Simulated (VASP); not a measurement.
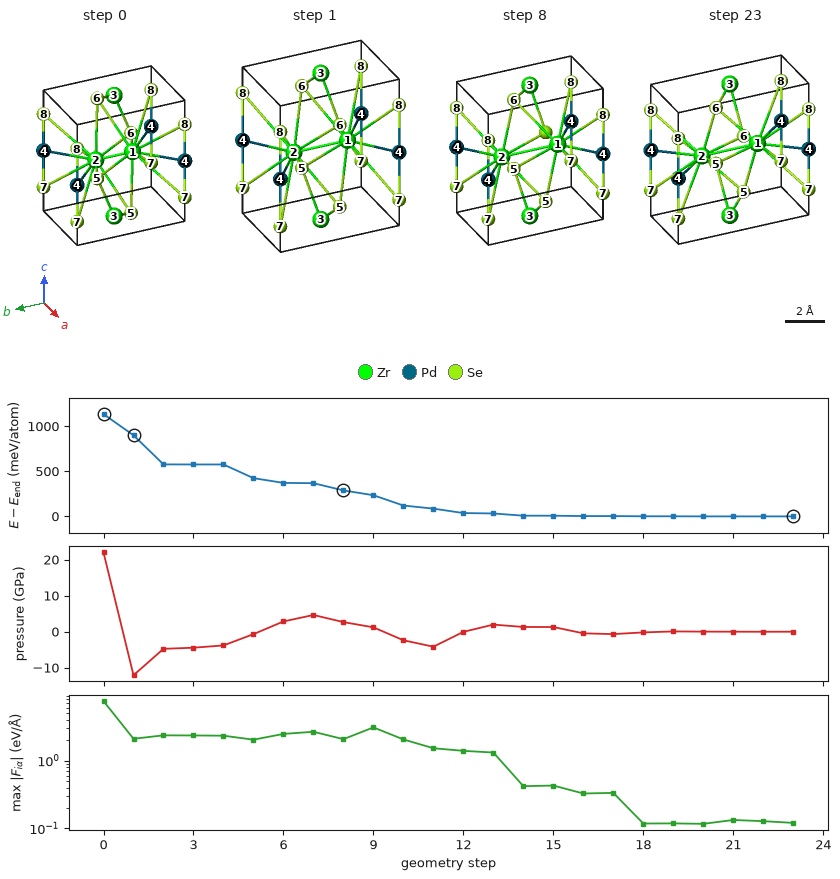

Frames of a relaxation of a crystal of Zr₃PdSe₄ (a generated structure, set up in Pmmm), marked on the history of the run. A ball-and-stick model of the cell of the calculation, seen from a free direction.

The run lets cell and atoms move.

All numbers below come from VASP, Kohn-Sham DFT of a periodic cell, PBE, VASP PAW PBE potentials, recommended.

Input file:
```
SYSTEM = Zr3PdSe4
  PREC = Normal
  ENCUT = 520
  EDIFF = 1E-4
  ISMEAR = 0
  SIGMA = 0.15
  LREAL = .False.
  LASPH = .True.
  NELM = 60
  ALGO = Fast
  ISIF = 3
  LWAVE = .False.
  LCHARG = .False.
  GGA = PE
  IBRION = 2
  NSW = 24
  EDIFFG = -0.08
```

Launched with:
```bash
cat potpaw_PBE.64/Zr_sv/POTCAR potpaw_PBE.64/Pd/POTCAR potpaw_PBE.64/Se/POTCAR > POTCAR
mpirun -np 1 vasp_std > vasp.out
```

**What happens along the run?**

The relaxation stopped without meeting its thresholds, so the last structure isn't shown to be converged. The energy falls by 1136 meV per atom in 23 geometry steps. The largest force component goes from 7.5 to 0.12 eV/Å. Pressure: 22.01 GPa at the start and 0.02 GPa at the end. The largest moves relative to the cell, 0.92 Å, are those of Se5 and Se6. Se6 goes along −c. Largest moves by element: Se 0.92 Å, Zr 0.31 Å. Pd stays in place. The volume changes by +7.7 %, with a 4.083 → 3.336 Å (−18.3 %), b 6.116 → 7.398 Å (+21.0 %), c 7.077 → 7.709 Å (+8.9 %). Some distances before and after: Se5–Se6 2.383 → 4.433 Å, Se5–Se6 (another image) 4.694 → 3.275 Å, Zr1–Zr2 2.092 → 3.147 Å, Se5–Se5 4.083 → 3.336 Å. Bonds break, among them: Se5–Se6 (2.38 → 4.43 Å). Bond angles that change, for instance: Zr3–Se6–Zr3 119.5° → 73.9°, Se5–Zr3–Se6 60.5° → 106.1°, Se5–Zr3–Se5 119.5° → 73.9°. The space group stays Pmmm (No. 47). It ran on 1 thread of AMD EPYC 7R13 Processor (Zen 3) (shared host). From step 0 to 1: Se atoms move most (0.44 Å), volume +50.3 %, energy −235 meV per atom. From step 1 to 8: Se atoms move most (0.18 Å), volume −27.6 %, energy −612 meV per atom. From step 8 to 23: Se atoms move most (0.40 Å), volume −1.1 %, energy −289 meV per atom.

```
step  E − E(0), meV/atom  largest force component, eV/Å  pressure, GPa  volume, Å³/atom
   0                0.00                         7.4932          22.01           22.091
   1             -235.18                         2.0900         -12.06           33.197
   2             -558.38                         2.3483          -4.74           27.122
   3             -559.26                         2.3393          -4.43           26.944
   4             -559.26                         2.3200          -3.79           26.674
   5             -711.30                         2.0268          -0.66           25.212
   6             -763.78                         2.4646           2.86           24.141
   7             -767.32                         2.6503           4.66           23.740
   8             -847.36                         2.0630           2.68           24.047
   9             -900.94                         3.0736           1.23           24.412
  10            -1015.35                         2.0442          -2.36           25.016
  11            -1049.68                         1.5164          -4.15           25.458
  12            -1098.90                         1.3886          -0.02           23.952
  13            -1103.47                         1.3111           1.99           23.412
  14            -1128.33                         0.4193           1.33           23.291
  15            -1128.37                         0.4282           1.32           23.286
  16            -1132.54                         0.3271          -0.43           23.782
  17            -1132.63                         0.3340          -0.65           23.865
  18            -1134.74                         0.1182          -0.18           23.801
  19            -1134.93                         0.1187           0.10           23.774
  20            -1135.83                         0.1170           0.05           23.783
  21            -1135.90                         0.1333           0.02           23.787
  22            -1135.92                         0.1280           0.01           23.786
  23            -1135.90                         0.1208           0.02           23.784
```

Run time: the PBE cell relaxation behind this (8 atoms in its input) lasted 19 min of wall time on one MPI rank of AMD EPYC 7R13 (Zen 3). The machine was shared, so the time is rough.
